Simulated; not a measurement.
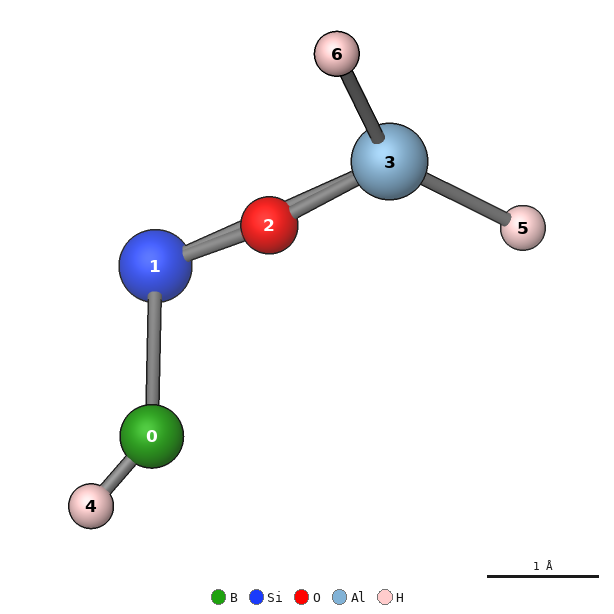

The structure as it stands in the input. Atoms are numbered from 0, in the order of the input.

Input:

```yaml
crystal:
  periodic: [false, false, false]
  atoms:
    - {symbol: B, position_ang: [-1.615972, -0.963309, -0.278243]}
    - {symbol: Si, position_ang: [0.225526, -1.130889, -0.763557]}
    - {symbol: O, position_ang: [0.473459, -0.094380, -0.156572]}
    - {symbol: Al, position_ang: [0.958890, 0.975641, 0.421298]}
    - {symbol: H, position_ang: [-2.270285, -1.458610, -0.457683]}
    - {symbol: H, position_ang: [1.381102, 0.511510, 1.919552]}
    - {symbol: H, position_ang: [0.847281, 2.160037, -0.684795]}
basis:
  gaussian: {orbitals: def2-SVP}
total_charge: 1
hamiltonian: {xc: pbe, dispersion: d4}
relax: {f_tol: 0.03, max_steps: 250}
```

It was started with:

```sh
dft run in.yaml --threads 2 --pin off --events-out ev --progress --plain --max-ram 4352MiB
```

Output (its end):

```
mean field -17219.37479327 eV, -632.8003519412 hartree, gradient 1.8e-5 eV, S^2 0.000000; 3 other end points of the search recorded, 0 dependent functions left out
the calculation of the forces begins
reference -17219.37483714 eV, -632.8003535536 hartree; 21, 21 occupied and 58, 58 virtual orbitals, 860 factors
Total energy: -17219.50695888 eV, -632.8052089379 hartree
Atom 0 at    -2.216302    -1.505159    -0.498810 Å, force     0.007724     0.010885     0.005293 eV/Å
Atom 1 at    -0.142467    -1.286208    -0.784055 Å, force     0.009701     0.017859     0.008953 eV/Å
Atom 2 at     0.517559     0.011717    -0.098717 Å, force    -0.014861    -0.012486    -0.004249 eV/Å
Atom 3 at     1.442356     1.398568     0.589665 Å, force    -0.005185    -0.005637    -0.002299 eV/Å
Atom 4 at    -3.066534    -2.308970    -0.833677 Å, force     0.009137     0.001004    -0.001187 eV/Å
Atom 5 at     1.983599     1.070657     2.035860 Å, force    -0.003677    -0.004859    -0.004898 eV/Å
Atom 6 at     1.481789     2.619394    -0.410265 Å, force    -0.002839    -0.006765    -0.001613 eV/Å
Dipole moment:    -0.700017    -0.487822    -0.165259 e Å
```

The run behind this (7 atoms in its input) took 20 s of wall time on 2 threads of Arm Neoverse V1. The host was shared, and the program was a development build.
